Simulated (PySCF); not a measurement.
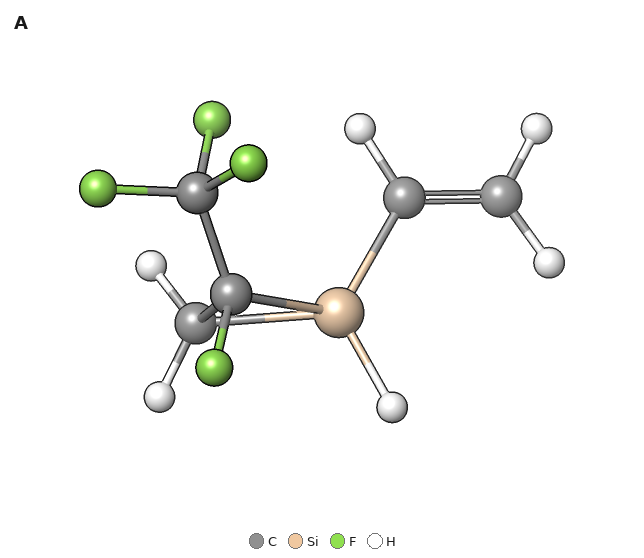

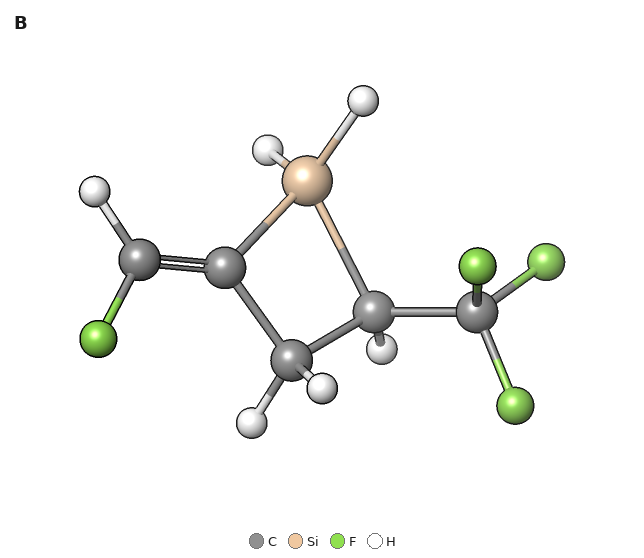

2 stationary structures of one formula. Geometries: GFN2-xTB. Electronic energies: PBE0/pcSseg-1 (PySCF 2.14.0), without zero-point energy. No frequency run is at hand to confirm each as a minimum. Each is one conformer, not always the lowest.

Rank them by energy, lowest first.

Answer. B is lowest; A lies 17.4 kcal/mol above it. A is `C=C[Si@@H]1C[C@]1(F)C(F)(F)F`, B is `F/C=C1\C[C@H](C(F)(F)F)[SiH2]1`.

The geometry is semi-empirical. Around Si such bond lengths and angles can be off by a tenth of an ångström or more and by several degrees, and values that hang on the shape move with them.

Of two timed runs behind this (PBE0/pcSseg-1 NMR shielding; inputs of 16 atoms), the shorter needed 67 s of wall time and the longer 70 s, on one thread of Arm Neoverse N1. The hosts were shared with other jobs, which can slow a run.
